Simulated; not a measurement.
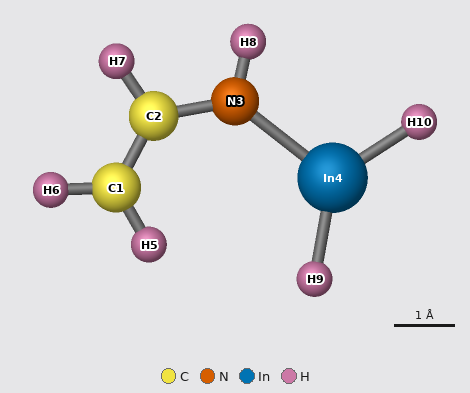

Fig. 1: The structure as given in the input (ball-and-stick view, seen on its broad side; atoms are numbered from 1 in the order of the input). Sticks mark near contacts. Bond lengths as drawn: C–C 1.36 Å, C–H 1.10 to 1.11 Å, C–N 1.39 Å, H–In 1.72 to 1.73 Å, H–N 1.02 Å and In–N 2.08 Å.

Nudged elastic band, with input and output: C2H6InN (part 1 of 2)

C2H6InN, computed with RKS PBE-D4/def2-SVP.

The run did not end well. It belongs to a series of runs on one base structure; here: band between the two ends.

## Input file
```yaml
crystal:
  periodic: [false, false, false]
  atoms:
    - { symbol: C, position_ang: [0.713722, 1.303481, 0.906227] }
    - { symbol: C, position_ang: [0.963945, -0.009131, 0.681236] }
    - { symbol: "N", position_ang: [0.2469, -0.890565, -0.116582] }
    - { symbol: In, position_ang: [-1.477826, -0.642378, -1.251065] }
    - { symbol: H, position_ang: [-0.138011, 1.827925, 0.443356] }
    - { symbol: H, position_ang: [1.371641, 1.879012, 1.57088] }
    - { symbol: H, position_ang: [1.841102, -0.464165, 1.18172] }
    - { symbol: H, position_ang: [0.652749, -1.828955, -0.133513] }
    - { symbol: H, position_ang: [-2.22344, 0.9108, -1.247368] }
    - { symbol: H, position_ang: [-1.867683, -2.137126, -2.031992] }
basis:
  gaussian: { orbitals: def2-SVP }
hamiltonian:
  xc: pbe
  dispersion: d4
neb:
  order_check: false
  images: 9
  f_tol: 0.05
  max_iterations: 60
  final_atoms:
    - { symbol: C, position_ang: [0.3169442, 1.01697876, 0.81482848] }
    - { symbol: C, position_ang: [0.7428162, -0.21671013, 0.43337252] }
    - { symbol: "N", position_ang: [-0.05393237, -1.23298089, -0.0670033] }
    - { symbol: In, position_ang: [-0.31025546, 0.61981682, -2.24518957] }
    - { symbol: H, position_ang: [-0.75252097, 1.26815722, 0.87934415] }
    - { symbol: H, position_ang: [1.05427252, 1.77387924, 1.11281172] }
    - { symbol: H, position_ang: [1.82264803, -0.4440011, 0.40359146] }
    - { symbol: H, position_ang: [0.30360226, -2.18727035, -0.0534829] }
    - { symbol: H, position_ang: [-1.97004383, 0.47887409, -1.29323718] }
    - { symbol: H, position_ang: [-1.07043157, -1.12784564, 0.01786361] }
  initial_path:
    images:
      - { positions_ang: [[0.713722, 1.303481, 0.906227], [0.963945, -0.009131, 0.681236], [0.2469, -0.890565, -0.116582], [-1.477826, -0.642378, -1.251065], [-0.138011, 1.827925, 0.443356], [1.371641, 1.879012, 1.57088], [1.841102, -0.464165, 1.18172], [0.652749, -1.828955, -0.133513], [-2.22344, 0.9108, -1.247368], [-1.867683, -2.137126, -2.031992]] }
      - { positions_ang: [[0.70533018, 1.26697117, 0.83769083], [0.92625166, -0.03777083, 0.66622991], [0.18087446, -0.91204889, -0.13130548], [-1.48546537, -0.61716307, -1.29843361], [-0.13651293, 1.78358025, 0.33537849], [1.34846094, 1.86881314, 1.48746544], [1.78621224, -0.48693189, 1.19592808], [0.54393012, -1.8670716, -0.13398091], [-2.22395585, 0.67386171, -1.11218713], [-1.56202646, -1.72334199, -1.84388662]] }
      - { positions_ang: [[0.69693837, 1.23046134, 0.76915466], [0.88855832, -0.06641065, 0.65122382], [0.11484892, -0.93353279, -0.14602896], [-1.49310474, -0.59194815, -1.34580223], [-0.13501486, 1.7392355, 0.22740098], [1.32528088, 1.85861428, 1.40405089], [1.73132248, -0.50969877, 1.21013616], [0.43511125, -1.90518821, -0.13444882], [-2.22447169, 0.43692342, -0.97700626], [-1.25636993, -1.30955798, -1.65578123]] }
      - { positions_ang: [[0.68854655, 1.19395151, 0.70061849], [0.85086498, -0.09505048, 0.63621773], [0.04882337, -0.95501668, -0.16075244], [-1.50074411, -0.56673322, -1.39317084], [-0.13351678, 1.69489075, 0.11942347], [1.30210083, 1.84841543, 1.32063633], [1.67643272, -0.53246566, 1.22434424], [0.32629237, -1.94330481, -0.13491673], [-2.22498754, 0.19998513, -0.84182539], [-0.95071339, -0.89577396, -1.46767585]] }
      - { positions_ang: [[0.68015473, 1.15744168, 0.63208232], [0.81317164, -0.1236903, 0.62121164], [-0.01720217, -0.97650057, -0.17547592], [-1.50838348, -0.54151829, -1.44053945], [-0.13201871, 1.650546, 0.01144596], [1.27892077, 1.83821657, 1.23722177], [1.62154296, -0.55523255, 1.23855232], [0.2174735, -1.98142142, -0.13538464], [-2.22550338, -0.03695317, -0.70664453], [-0.64505686, -0.48198995, -1.27957046]] }
      - { positions_ang: [[0.67176292, 1.12093185, 0.56354615], [0.7754783, -0.15233013, 0.60620554], [-0.08322771, -0.99798447, -0.1901994], [-1.51602285, -0.51630336, -1.48790807], [-0.13052064, 1.60620124, -0.09653155], [1.25574071, 1.82801771, 1.15380722], [1.5666532, -0.57799943, 1.2527604], [0.10865462, -2.01953802, -0.13585255], [-2.22601923, -0.27389146, -0.57146366], [-0.33940032, -0.06820594, -1.09146508]] }
      - { positions_ang: [[0.60079917, 1.10014123, 0.61380261], [0.76894588, -0.16520613, 0.57163894], [-0.07736864, -1.04498375, -0.16556018], [-1.27486937, -0.28907933, -1.63936437], [-0.25492071, 1.53859244, 0.09864359], [1.21544707, 1.81719002, 1.14560812], [1.61785217, -0.55119977, 1.08292661], [0.14764415, -2.05308449, -0.11937862], [-2.17482415, -0.12333835, -0.71581836], [-0.48560657, -0.28013388, -0.86959934]] }
      - { positions_ang: [[0.52983543, 1.07935061, 0.66405908], [0.76241346, -0.17808213, 0.53707234], [-0.07150958, -1.09198304, -0.14092096], [-1.03371589, -0.06185529, -1.79082067], [-0.37932077, 1.47098363, 0.29381873], [1.17515344, 1.80636232, 1.13740902], [1.66905113, -0.5244001, 0.91309282], [0.18663368, -2.08663095, -0.10290469], [-2.12362907, 0.02721476, -0.86017306], [-0.63181282, -0.49206182, -0.6477336]] }
      - { positions_ang: [[0.45887169, 1.05855999, 0.71431555], [0.75588104, -0.19095813, 0.50250573], [-0.06565051, -1.13898232, -0.11628174], [-0.79256241, 0.16536875, -1.94227697], [-0.50372084, 1.40337483, 0.48899387], [1.1348598, 1.79553463, 1.12920992], [1.7202501, -0.49760043, 0.74325904], [0.2256232, -2.12017742, -0.08643076], [-2.07243399, 0.17776787, -1.00452777], [-0.77801907, -0.70398976, -0.42586787]] }
      - { positions_ang: [[0.38790795, 1.03776937, 0.76457201], [0.74934862, -0.20383413, 0.46793913], [-0.05979144, -1.18598161, -0.09164252], [-0.55140894, 0.39259278, -2.09373327], [-0.62812091, 1.33576602, 0.68416901], [1.09456616, 1.78470693, 1.12101082], [1.77144907, -0.47080077, 0.57342525], [0.26461273, -2.15372389, -0.06995683], [-2.02123891, 0.32832098, -1.14888247], [-0.92422532, -0.9159177, -0.20400213]] }
      - { positions_ang: [[0.3169442, 1.01697876, 0.81482848], [0.7428162, -0.21671013, 0.43337252], [-0.05393237, -1.23298089, -0.0670033], [-0.31025546, 0.61981682, -2.24518957], [-0.75252097, 1.26815722, 0.87934415], [1.05427252, 1.77387924, 1.11281172], [1.82264803, -0.4440011, 0.40359146], [0.30360226, -2.18727035, -0.0534829], [-1.97004383, 0.47887409, -1.29323718], [-1.07043157, -1.12784564, 0.01786361]] }
```

Machine: 2 threads of Arm Neoverse V1, 24 GiB of memory available, shared host.

Launch command:
```bash
dft run input.yaml --threads 2 --pin off --max-ram 3072MiB --backend cpu --events-out ev --progress --plain --runs-dir out
```

## Log
```
Engine: dft, aarch64-unknown-linux-gnu
Functional definition: PBE
  parameter kappa = 0.804
  parameter beta = 0.06672455060314922
  exchange = pbe_x(kappa = kappa, mu = beta*pi^2/3)
  correlation = pbe_c(beta = beta)
1152 factors; their error is unknown
mean field evaluation 1: about -8815.4105 eV, gradient 6.7e1 eV
mean field evaluation 2: about -8758.6019 eV, gradient 1.4e2 eV
mean field evaluation 4: about -8825.3663 eV, gradient 2.4e1 eV
mean field evaluation 8: about -8826.9191 eV, gradient 8.8e-2 eV
mean field evaluation 16: about -8826.8763 eV, gradient 8.5e-5 eV
mean field -8826.87633377 eV, -324.3817221943 hartree, gradient 4.9e-5 eV, S^2 0.000000; 0 other end points of the search recorded, 0 dependent functions left out
the calculation of the forces begins
reference -8826.87638025 eV, -324.3817239025 hartree; 23, 23 occupied and 75, 75 virtual orbitals, 1152 factors
1152 factors; their error is unknown
mean field evaluation 32: about -8827.3119 eV, gradient 5.4e-3 eV
mean field -8827.31192340 eV, -324.3977298182 hartree, gradient 2.8e-5 eV, S^2 0.000000; 0 other end points of the search recorded, 0 dependent functions left out
[... from here on the field's lines of each further geometry are left out, up to the last ...]
NEB iter   1: max|band force component| = 2.379e2 eV/Å  barrier→ = 62.4049 eV  barrier← = 62.8927 eV  Δτ_max = 0.1979 Å  (349 SCF iters)
NEB iter   2: max|band force component| = 1.087e2 eV/Å  barrier→ = 36.7593 eV  barrier← = 37.2470 eV  Δτ_max = 0.2000 Å  (331 SCF iters)
NEB iter   3: max|band force component| = 6.377e1 eV/Å  barrier→ = 22.4393 eV  barrier← = 22.9271 eV  Δτ_max = 0.2000 Å  (303 SCF iters)
NEB iter   4: max|band force component| = 3.015e1 eV/Å  barrier→ = 10.7510 eV  barrier← = 11.2388 eV  Δτ_max = 0.1987 Å  (328 SCF iters)
NEB iter   5: max|band force component| = 1.565e1 eV/Å  barrier→ = 5.4581 eV  barrier← = 5.9458 eV  Δτ_max = 0.1994 Å  (295 SCF iters)
NEB iter   6: max|band force component| = 7.838e0 eV/Å  barrier→ = 2.8778 eV  barrier← = 3.3656 eV  Δτ_max = 0.1963 Å  (298 SCF iters)
NEB iter   7: max|band force component| = 4.010e0 eV/Å  barrier→ = 1.8496 eV  barrier← = 2.3374 eV  Δτ_max = 0.1978 Å  (295 SCF iters)
NEB iter   8: max|band force component| = 2.334e0 eV/Å  barrier→ = 1.3985 eV  barrier← = 1.8862 eV  Δτ_max = 0.2000 Å  (298 SCF iters)
NEB iter   9: max|band force component| = 1.677e0 eV/Å  barrier→ = 1.0433 eV  barrier← = 1.5311 eV  Δτ_max = 0.2000 Å  (293 SCF iters)
NEB iter  10: max|band force component| = 1.311e0 eV/Å  barrier→ = 0.9852 eV  barrier← = 1.4730 eV  Δτ_max = 0.2000 Å  (289 SCF iters)
NEB iter  11: max|band force component| = 1.278e0 eV/Å  barrier→ = 0.9614 eV  barrier← = 1.4491 eV  Δτ_max = 0.1010 Å  (278 SCF iters)
NEB iter  12: max|band force component| = 2.416e0 eV/Å  barrier→ = 0.9484 eV  barrier← = 1.4362 eV  CI = image 4  Δτ_max = 0.2000 Å  (272 SCF iters)
NEB iter  13: max|band force component| = 2.338e0 eV/Å  barrier→ = 1.3512 eV  barrier← = 1.8390 eV  CI = image 4  Δτ_max = 0.1987 Å  (283 SCF iters)
NEB iter  14: max|band force component| = 2.280e0 eV/Å  barrier→ = 1.7994 eV  barrier← = 2.2872 eV  CI = image 4  Δτ_max = 0.2000 Å  (301 SCF iters)
NEB iter  15: max|band force component| = 1.780e0 eV/Å  barrier→ = 1.7213 eV  barrier← = 2.2090 eV  CI = image 4  Δτ_max = 0.2000 Å  (279 SCF iters)
NEB iter  16: max|band force component| = 6.376e-1 eV/Å  barrier→ = 1.4677 eV  barrier← = 1.9555 eV  CI = image 4  Δτ_max = 0.2000 Å  (280 SCF iters)
NEB iter  17: max|band force component| = 8.467e-1 eV/Å  barrier→ = 1.3604 eV  barrier← = 1.8481 eV  CI = image 4  Δτ_max = 0.1002 Å  (273 SCF iters)
NEB iter  18: max|band force component| = 9.722e-1 eV/Å  barrier→ = 1.3015 eV  barrier← = 1.7892 eV  CI = image 4  Δτ_max = 0.0503 Å  (271 SCF iters)
NEB iter  19: max|band force component| = 1.013e0 eV/Å  barrier→ = 1.2708 eV  barrier← = 1.7585 eV  CI = image 4  Δτ_max = 0.1016 Å  (279 SCF iters)
NEB iter  20: max|band force component| = 9.638e-1 eV/Å  barrier→ = 1.2170 eV  barrier← = 1.7048 eV  CI = image 4  Δτ_max = 0.2000 Å  (279 SCF iters)
NEB iter  21: max|band force component| = 5.254e-1 eV/Å  barrier→ = 1.1452 eV  barrier← = 1.6330 eV  CI = image 4  Δτ_max = 0.2000 Å  (274 SCF iters)
NEB iter  22: max|band force component| = 7.972e-1 eV/Å  barrier→ = 1.1139 eV  barrier← = 1.6017 eV  CI = image 4  Δτ_max = 0.1013 Å  (265 SCF iters)
NEB iter  23: max|band force component| = 4.862e-1 eV/Å  barrier→ = 1.0933 eV  barrier← = 1.5811 eV  CI = image 4  Δτ_max = 0.1005 Å  (273 SCF iters)
NEB iter  24: max|band force component| = 2.846e-1 eV/Å  barrier→ = 1.0792 eV  barrier← = 1.5670 eV  CI = image 4  Δτ_max = 0.1006 Å  (272 SCF iters)
NEB iter  25: max|band force component| = 2.708e-1 eV/Å  barrier→ = 1.0635 eV  barrier← = 1.5513 eV  CI = image 4  Δτ_max = 0.1009 Å  (273 SCF iters)
NEB iter  26: max|band force component| = 2.825e-1 eV/Å  barrier→ = 1.0475 eV  barrier← = 1.5353 eV  CI = image 4  Δτ_max = 0.0503 Å  (270 SCF iters)
NEB iter  27: max|band force component| = 2.268e-1 eV/Å  barrier→ = 1.0395 eV  barrier← = 1.5273 eV  CI = image 4  Δτ_max = 0.0503 Å  (279 SCF iters)
NEB iter  28: max|band force component| = 1.576e-1 eV/Å  barrier→ = 1.0315 eV  barrier← = 1.5193 eV  CI = image 4  Δτ_max = 0.0505 Å  (280 SCF iters)
NEB iter  29: max|band force component| = 1.576e-1 eV/Å  barrier→ = 1.0238 eV  barrier← = 1.5116 eV  CI = image 4  Δτ_max = 0.0504 Å  (281 SCF iters)
NEB iter  30: max|band force component| = 1.763e-1 eV/Å  barrier→ = 1.0161 eV  barrier← = 1.5039 eV  CI = image 4  Δτ_max = 0.0504 Å  (277 SCF iters)
NEB iter  31: max|band force component| = 1.986e-1 eV/Å  barrier→ = 1.0086 eV  barrier← = 1.4964 eV  CI = image 4  Δτ_max = 0.0503 Å  (281 SCF iters)
NEB iter  32: max|band force component| = 2.055e-1 eV/Å  barrier→ = 1.0016 eV  barrier← = 1.4893 eV  CI = image 4  Δτ_max = 0.0251 Å  (278 SCF iters)
NEB iter  33: max|band force component| = 2.114e-1 eV/Å  barrier→ = 0.9982 eV  barrier← = 1.4860 eV  CI = image 4  Δτ_max = 0.0251 Å  (283 SCF iters)
NEB iter  34: max|band force component| = 2.090e-1 eV/Å  barrier→ = 0.9950 eV  barrier← = 1.4827 eV  CI = image 4  Δτ_max = 0.0503 Å  (281 SCF iters)
NEB iter  35: max|band force component| = 2.738e-1 eV/Å  barrier→ = 0.9888 eV  barrier← = 1.4765 eV  CI = image 4  Δτ_max = 0.0251 Å  (277 SCF iters)
NEB iter  36: max|band force component| = 2.813e-1 eV/Å  barrier→ = 0.9860 eV  barrier← = 1.4737 eV  CI = image 4  Δτ_max = 0.0251 Å  (272 SCF iters)
NEB iter  37: max|band force component| = 2.713e-1 eV/Å  barrier→ = 0.9833 eV  barrier← = 1.4711 eV  CI = image 4  Δτ_max = 0.0503 Å  (272 SCF iters)
NEB iter  38: max|band force component| = 2.567e-1 eV/Å  barrier→ = 0.9782 eV  barrier← = 1.4660 eV  CI = image 4  Δτ_max = 0.1012 Å  (275 SCF iters)
NEB iter  39: max|band force component| = 2.242e-1 eV/Å  barrier→ = 0.9705 eV  barrier← = 1.4582 eV  CI = image 4  Δτ_max = 0.1001 Å  (269 SCF iters)
NEB iter  40: max|band force component| = 1.928e-1 eV/Å  barrier→ = 0.9674 eV  barrier← = 1.4552 eV  CI = image 4  Δτ_max = 0.1023 Å  (270 SCF iters)
NEB iter  41: max|band force component| = 2.574e-1 eV/Å  barrier→ = 0.9651 eV  barrier← = 1.4528 eV  CI = image 4  Δτ_max = 0.0502 Å  (271 SCF iters)
NEB iter  42: max|band force component| = 2.058e-1 eV/Å  barrier→ = 0.9644 eV  barrier← = 1.4522 eV  CI = image 4  Δτ_max = 0.0502 Å  (283 SCF iters)
NEB iter  43: max|band force component| = 1.155e-1 eV/Å  barrier→ = 0.9641 eV  barrier← = 1.4518 eV  CI = image 4  Δτ_max = 0.0502 Å  (269 SCF iters)
NEB iter  44: max|band force component| = 2.400e-1 eV/Å  barrier→ = 0.9641 eV  barrier← = 1.4519 eV  CI = image 4  Δτ_max = 0.0250 Å  (274 SCF iters)
NEB iter  45: max|band force component| = 1.072e-1 eV/Å  barrier→ = 0.9639 eV  barrier← = 1.4517 eV  CI = image 4  Δτ_max = 0.0500 Å  (278 SCF iters)
NEB iter  46: max|band force component| = 9.348e-2 eV/Å  barrier→ = 0.9639 eV  barrier← = 1.4516 eV  CI = image 4  Δτ_max = 0.1002 Å  (273 SCF iters)
NEB iter  47: max|band force component| = 9.022e-2 eV/Å  barrier→ = 0.9639 eV  barrier← = 1.4516 eV  CI = image 4  Δτ_max = 0.0500 Å  (269 SCF iters)
NEB iter  48: max|band force component| = 1.265e-1 eV/Å  barrier→ = 0.9638 eV  barrier← = 1.4516 eV  CI = image 4  Δτ_max = 0.0251 Å  (275 SCF iters)
NEB iter  49: max|band force component| = 1.239e-1 eV/Å  barrier→ = 0.9638 eV  barrier← = 1.4516 eV  CI = image 4  Δτ_max = 0.0502 Å  (257 SCF iters)
NEB iter  50: max|band force component| = 1.174e-1 eV/Å  barrier→ = 0.9638 eV  barrier← = 1.4516 eV  CI = image 4  Δτ_max = 0.0501 Å  (257 SCF iters)
NEB iter  51: max|band force component| = 1.371e-1 eV/Å  barrier→ = 0.9638 eV  barrier← = 1.4516 eV  CI = image 4  Δτ_max = 0.1006 Å  (240 SCF iters)
NEB iter  52: max|band force component| = 2.148e-1 eV/Å  barrier→ = 0.9638 eV  barrier← = 1.4516 eV  CI = image 4  Δτ_max = 0.1005 Å  (241 SCF iters)
NEB iter  53: max|band force component| = 2.209e-1 eV/Å  barrier→ = 0.9638 eV  barrier← = 1.4516 eV  CI = image 4  Δτ_max = 0.1009 Å  (236 SCF iters)
NEB iter  54: max|band force component| = 1.499e-1 eV/Å  barrier→ = 0.9638 eV  barrier← = 1.4516 eV  CI = image 4  Δτ_max = 0.1000 Å  (225 SCF iters)
NEB iter  55: max|band force component| = 1.871e-1 eV/Å  barrier→ = 0.9638 eV  barrier← = 1.4516 eV  CI = image 4  Δτ_max = 0.0502 Å  (224 SCF iters)
NEB iter  56: max|band force component| = 1.200e-1 eV/Å  barrier→ = 0.9638 eV  barrier← = 1.4516 eV  CI = image 4  Δτ_max = 0.0503 Å  (228 SCF iters)
NEB iter  57: max|band force component| = 7.961e-2 eV/Å  barrier→ = 0.9638 eV  barrier← = 1.4516 eV  CI = image 4  Δτ_max = 0.0995 Å  (228 SCF iters)
NEB iter  58: max|band force component| = 1.072e-1 eV/Å  barrier→ = 0.9638 eV  barrier← = 1.4516 eV  CI = image 4  Δτ_max = 0.0500 Å  (224 SCF iters)
NEB iter  59: max|band force component| = 6.409e-2 eV/Å  barrier→ = 0.9638 eV  barrier← = 1.4516 eV  CI = image 4  Δτ_max = 0.0501 Å  (228 SCF iters)
the calculation of the forces begins
reference -8827.14316778 eV, -324.3915281634 hartree; 23, 23 occupied and 75, 75 virtual orbitals, 1152 factors
these checks for a lower state are left out or cut short: starts, cluster_reference, orbital_swaps, neighbouring_geometries, increment
1152 factors; their error is unknown
mean field -8827.04217695 eV, -324.3878168187 hartree, gradient 7.8e-6 eV, S^2 0.000000; 0 other end points of the search recorded, 0 dependent functions left out
the calculation of the forces begins
reference -8827.04222032 eV, -324.3878184127 hartree; 23, 23 occupied and 75, 75 virtual orbitals, 1152 factors
NEB iter  60: max|band force component| = 5.818e-2 eV/Å  barrier→ = 0.9638 eV  barrier← = 1.4516 eV  CI = image 4  Δτ_max = 0.0501 Å  (224 SCF iters)
```

Time and hardware: the PBE-D4/def2-SVP path search behind this (10 atoms in its input) lasted 16 min of wall time on 2 threads of Arm Neoverse V1. The machine was shared with other jobs. The program was a development build.
